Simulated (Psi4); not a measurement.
**P2H4: energy and gradient calculation**

P2H4, SMILES PP, computed with BLYP/aug-cc-pVDZ, RKS (Psi4 1.11).

A bond length was changed on purpose from its optimised value.

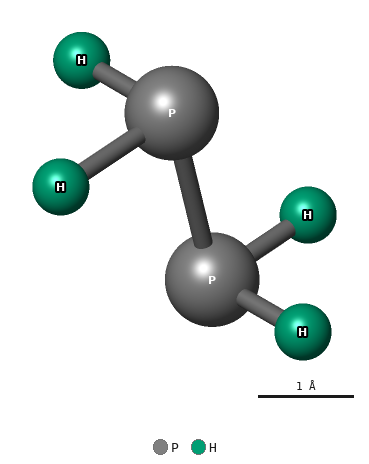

**Figure 1.** The structure as given in the input (ball-and-stick view, seen at a tilt). Bond lengths as drawn: H–P 1.42 to 1.64 Å and P–P 2.23 Å.

Results in brief

```json
{"quantity": "outcome", "value": "converged"}
{"quantity": "total energy", "value": "−685.070941 hartree"}
{"quantity": "basis functions", "value": "90"}
{"quantity": "largest force", "value": "2.464 eV/Å"}
{"quantity": "HOMO", "value": "−5.76 eV"}
{"quantity": "LUMO", "value": "−1.28 eV"}
{"quantity": "dipole moment", "value": "0.26 D"}
{"quantity": "hardware", "value": "1 thread of Intel Xeon @ 3.00GHz (Skylake/Cascade Lake), 12 GiB of memory available, shared host"}
{"quantity": "wall time", "value": "38 s"}
{"quantity": "peak memory", "value": "0.87 GiB"}
```

The input (calc.py)
```python
import psi4

psi4.set_memory('1600 MB')
psi4.set_num_threads(1)
psi4.core.set_output_file('psi4.out', False)

m = psi4.geometry("""
0 1
P
P 1 2.227162
H 1 1.422006 2 93.57565
H 1 1.6353 3 91.97228 2 -93.7511
H 2 1.421958 1 93.61866 3 179.63744
H 2 1.421962 5 91.97716 1 93.70862
symmetry c1
""")

options = {'basis': 'aug-cc-pVDZ', 'puream': True, 'e_convergence': 1e-09, 'd_convergence': 1e-08, 'scf_type': 'pk', 'dft_radial_points': 99, 'dft_spherical_points': 590}
psi4.set_options(options)

e = psi4.gradient('blyp')
print('gradient / Eh bohr^-1')
print(e.np.round(6))
```

Launch command:
```bash
python calc.py
```

Log
```
gradient() will perform analytic gradient computation.

   => Loading Basis Set <=

    Name: AUG-CC-PVDZ
    Role: ORBITAL
    Keyword: BASIS

         ---------------------------------------------------------
                                   SCF
                              RKS Reference
                        1 Threads,   1525 MiB Core
         ---------------------------------------------------------

  ==> Geometry <==

    Molecular point group: c1
    Full point group: C1

    Geometry (in Angstrom), charge = 0, multiplicity = 1:

       Center              X                  Y                   Z               Mass
    ------------   -----------------  -----------------  -----------------  -----------------
         P           -0.003117400348    -0.000015883230    -1.113374792785    30.973761998420
         P           -0.003117400348    -0.000015883230     1.113787207215    30.973761998420
         H           -0.003117400348     1.419221931100    -1.202060137750     1.007825032230
         H            1.627712558043    -0.062855095836    -1.216578330396     1.007825032230
         H           -0.012097359827    -1.419110408231     1.203534871278     1.007825032230
         H           -1.420881965100     0.063719860248     1.202428751531     1.007825032230

  Running in c1 symmetry.

  Rotational constants: A =      1.99272  B =      0.19426  C =      0.19227 [cm^-1]
  Rotational constants: A =  59740.16378  B =   5823.88925  C =   5764.06881 [MHz]
  Nuclear repulsion =   87.728828163318340

  Charge       = 0
  Multiplicity = 1
  Electrons    = 34
  Nalpha       = 17
  Nbeta        = 17

  ==> Algorithm <==

  SCF Algorithm Type is PK.
  DIIS enabled.
  MOM disabled.
  Fractional occupation disabled.
  Guess Type is SAD.
  Energy threshold   = 1.00e-09
  Density threshold  = 1.00e-08
  Integral threshold = 1.00e-12

  ==> Primary Basis <==

  Basis Set: AUG-CC-PVDZ
    Blend: AUG-CC-PVDZ
    Number of shells: 42
    Number of basis functions: 90
    Number of Cartesian functions: 94
    Spherical Harmonics?: true
    Max angular momentum: 2

  ==> DFT Potential <==

   => LibXC <=

    Version 7.1.2

   => Composite Functional: BLYP <=

    BLYP GGA Exchange-Correlation Functional

    Deriv               =              1
    GGA                 =           TRUE
    Meta                =          FALSE

    Exchange Hybrid     =          FALSE
    MP2 Hybrid          =          FALSE

   => Exchange Functionals <=

    1.0000     XC_GGA_X_B88

   => Correlation Functionals <=

    1.0000     XC_GGA_C_LYP

   => LibXC Density Thresholds  <==

    XC_GGA_C_LYP:  1.00E-14
    XC_GGA_X_B88:  1.00E-15

   => Molecular Quadrature <=

    Radial Scheme          =       TREUTLER
    Pruning Scheme         =           NONE
    Nuclear Scheme         =       TREUTLER

    Blocking Scheme        =         OCTREE
    BS radius alpha        =              1
    Pruning alpha          =              1
    Radial Points          =             99
    Spherical Points       =            590
    Total Points           =         338899
    Total Blocks           =           2515
    Max Points             =            256
    Max Functions          =             90
    Weights Tolerance      =       1.00E-15

  ==> Integral Setup <==

  Using in-core PK algorithm.
   Calculation information:
      Number of atoms:                   6
      Number of AO shells:              42
      Number of primitives:            134
      Number of atomic orbitals:        94
      Number of basis functions:        90

      Integral cutoff                 1.00e-12
      Number of threads:                 1

  Performing in-core PK
  Using 16773120 doubles for integral storage.
  We computed 408079 shell quartets total.
  Whereas there are 408156 unique shell quartets.

  ==> DiskJK: Disk-Based J/K Matrices <==

    J tasked:                  Yes
    K tasked:                   No
    wK tasked:                  No
    Memory [MiB]:              500
    Schwarz Cutoff:          1E-12

  Cached 50.0% of DFT collocation blocks in 0.431 [GiB].

  Minimum eigenvalue in the overlap matrix is 3.6965397005E-04.
  Reciprocal condition number of the overlap matrix is 4.5126163242E-05.
    Using symmetric orthogonalization.

  ==> Pre-Iterations <==

  SCF Guess: Superposition of Atomic Densities via on-the-fly atomic UHF (no occupation information).

   -------------------------
    Irrep   Nso     Nmo
   -------------------------
     A         90      90
   -------------------------
    Total      90      90
   -------------------------

  ==> Iterations <==

                        Total Energy        Delta E     RMS |[F,P]|

   @RKS iter SAD:  -684.74388242954251   -6.84744e+02   0.00000e+00
   @RKS iter   1:  -684.95861683974044   -2.14734e-01   4.21691e-03 DIIS/ADIIS
   @RKS iter   2:  -684.91610105454424    4.25158e-02   4.94198e-03 DIIS/ADIIS
   @RKS iter   3:  -685.06632342382068   -1.50222e-01   7.90769e-04 DIIS/ADIIS
   @RKS iter   4:  -685.07073771165255   -4.41429e-03   1.69979e-04 DIIS/ADIIS
   @RKS iter   5:  -685.07086425704040   -1.26545e-04   1.05484e-04 DIIS/ADIIS
   @RKS iter   6:  -685.07093918817111   -7.49311e-05   1.61936e-05 DIIS
   @RKS iter   7:  -685.07094069929451   -1.51112e-06   6.66581e-06 DIIS
   @RKS iter   8:  -685.07094101438736   -3.15093e-07   1.30136e-06 DIIS
   @RKS iter   9:  -685.07094102668441   -1.22971e-08   2.77419e-07 DIIS
   @RKS iter  10:  -685.07094102716985   -4.85443e-10   8.45273e-08 DIIS
   @RKS iter  11:  -685.07094102722601   -5.61613e-11   1.60788e-08 DIIS
   @RKS iter  12:  -685.07094102722692   -9.09495e-13   2.16927e-09 DIIS
  Energy and wave function converged.

  ==> Post-Iterations <==

   Electrons on quadrature grid:
      Ntotal   =   34.0000003411 ; deviation = 3.411e-07

    Orbital Energies [Eh]
    ---------------------

    Doubly Occupied:

       1A    -76.412704     2A    -76.401719     3A     -6.329599
       4A     -6.321813     5A     -4.556027     6A     -4.555475
       7A     -4.551585     8A     -4.547852     9A     -4.547633
      10A     -4.543383    11A     -0.618660    12A     -0.522154
      13A     -0.362743    14A     -0.317370    15A     -0.301180
      16A     -0.288884    17A     -0.211840

    Virtual:

      18A     -0.047017    19A     -0.039855    20A     -0.024899
      21A     -0.010020    22A      0.002607    23A      0.020654
      24A      0.027594    25A      0.035433    26A      0.046934
      27A      0.060328    28A      0.074056    29A      0.080123
      30A      0.088051    31A      0.091894    32A      0.101165
      33A      0.106668    34A      0.129436    35A      0.132963
      36A      0.164948    37A      0.187998    38A      0.202420
      39A      0.253415    40A      0.261683    41A      0.271112
      42A      0.303628    43A      0.309370    44A      0.309933
      45A      0.315949    46A      0.326327    47A      0.330207
      48A      0.354539    49A      0.367551    50A      0.382086
      51A      0.384652    52A      0.396984    53A      0.416525
      54A      0.428429    55A      0.467252    56A      0.501786
      57A      0.585649    58A      0.595013    59A      0.603497
      60A      0.632099    61A      0.655700    62A      0.673536
      63A      0.700600    64A      0.723510    65A      0.735597
      66A      0.740962    67A      0.750377    68A      0.777031
      69A      0.786894    70A      0.864969    71A      0.880359
      72A      0.918581    73A      0.967933    74A      0.988056
      75A      0.995040    76A      1.012432    77A      1.256673
      78A      1.326926    79A      1.494193    80A      1.535318
      81A      1.560419    82A      1.640281    83A      1.654554
      84A      1.663318    85A      1.712127    86A      1.752459
      87A      1.847417    88A      1.965424    89A      1.991477
      90A      1.994156

    Final Occupation by Irrep:
              A
    DOCC [    17 ]
    NA   [    17 ]
    NB   [    17 ]

  @RKS Final Energy:  -685.07094102722692

   => Energetics <=

    Nuclear Repulsion Energy =             87.7288281633183402
    One-Electron Energy =               -1120.7135131623931557
    Two-Electron Energy =                 395.7654554812010019
    DFT Exchange-Correlation Energy =     -47.8517115093532510
    Empirical Dispersion Energy =           0.0000000000000000
    VV10 Nonlocal Energy =                  0.0000000000000000
    Total Energy =                       -685.0709410272269224

Computation Completed

Properties will be evaluated at   0.000000,   0.000000,   0.000000 [a0]

Properties computed using the SCF density matrix

 Multipole Moments:

 ------------------------------------------------------------------------------------
     Multipole            Electronic (a.u.)      Nuclear  (a.u.)        Total (a.u.)
 ------------------------------------------------------------------------------------

 L = 1.  Multiply by 2.5417464519 to convert [e a0] to [Debye]
 Dipole X            :         -0.2827847            0.1853705           -0.0974142
 Dipole Y            :          0.0078169            0.0009445            0.0087614
 Dipole Z            :          0.0350852           -0.0122617            0.0228235
 Magnitude           :                                                    0.1004350

 ------------------------------------------------------------------------------------

	total time  =         21 seconds =       0.35 minutes

         ------------------------------------------------------------
                                   SCF GRAD
         ------------------------------------------------------------

  ==> Geometry <==

    Molecular point group: c1
    Full point group: C1

    Geometry (in Angstrom), charge = 0, multiplicity = 1:

       Center              X                  Y                   Z               Mass
    ------------   -----------------  -----------------  -----------------  -----------------
         P           -0.003117400348    -0.000015883230    -1.113374792785    30.973761998420
         P           -0.003117400348    -0.000015883230     1.113787207215    30.973761998420
         H           -0.003117400348     1.419221931100    -1.202060137750     1.007825032230
         H            1.627712558043    -0.062855095836    -1.216578330396     1.007825032230
         H           -0.012097359827    -1.419110408231     1.203534871278     1.007825032230
         H           -1.420881965100     0.063719860248     1.202428751531     1.007825032230

  Nuclear repulsion =   87.728828163318340

  ==> Basis Set <==

  Basis Set: AUG-CC-PVDZ
    Blend: AUG-CC-PVDZ
    Number of shells: 42
    Number of basis functions: 90
    Number of Cartesian functions: 94
    Spherical Harmonics?: true
    Max angular momentum: 2

  ==> DirectJKGrad: Integral-Direct SCF Gradients <==

    Gradient:                    1
    J tasked:                  Yes
    K tasked:                   No
    wK tasked:                  No
    Integrals threads:           1
    Schwarz Cutoff:          1E-12

  ==> DFT Potential <==

   => LibXC <=

    Version 7.1.2

   => Composite Functional: BLYP <=

    BLYP GGA Exchange-Correlation Functional

    Deriv               =              1
    GGA                 =           TRUE
    Meta                =          FALSE

    Exchange Hybrid     =          FALSE
    MP2 Hybrid          =          FALSE

   => Exchange Functionals <=

    1.0000     XC_GGA_X_B88

   => Correlation Functionals <=

    1.0000     XC_GGA_C_LYP

   => LibXC Density Thresholds  <==

    XC_GGA_C_LYP:  1.00E-14
    XC_GGA_X_B88:  1.00E-15

   => Molecular Quadrature <=

    Radial Scheme          =       TREUTLER
    Pruning Scheme         =           NONE
    Nuclear Scheme         =       TREUTLER

    Blocking Scheme        =         OCTREE
    BS radius alpha        =              1
    Pruning alpha          =              1
    Radial Points          =             99
    Spherical Points       =            590
    Total Points           =         338899
    Total Blocks           =           2515
    Max Points             =            256
    Max Functions          =             90
    Weights Tolerance      =       1.00E-15

  -Total Gradient:
     Atom            X                  Y                   Z
    ------   -----------------  -----------------  -----------------
       1       -0.042245730319     0.012278849396     0.018974632897
       2       -0.009982668362    -0.008721358126    -0.015651685714
       3       -0.001015340402    -0.010055924235     0.000901645863
       4        0.043088392002    -0.002601631754    -0.002507053878
       5        0.000051340628     0.009630191673    -0.001006239439
       6        0.010104125421    -0.000530393453    -0.000711281660

	total time  =         16 seconds =       0.27 minutes
```

Standard output
```
gradient / Eh bohr^-1
[[-4.2246e-02  1.2279e-02  1.8975e-02]
 [-9.9830e-03 -8.7210e-03 -1.5652e-02]
 [-1.0150e-03 -1.0056e-02  9.0200e-04]
 [ 4.3088e-02 -2.6020e-03 -2.5070e-03]
 [ 5.1000e-05  9.6300e-03 -1.0060e-03]
 [ 1.0104e-02 -5.3000e-04 -7.1100e-04]]
```

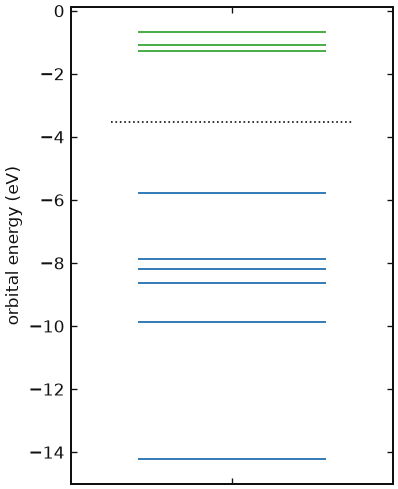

**Figure 2.** Orbital energies near the frontier; the dotted line parts filled from empty levels, and levels within 0.02 eV of each other stand side by side. Highest filled −5.76 eV, lowest empty −1.28 eV, 4.48 eV apart.
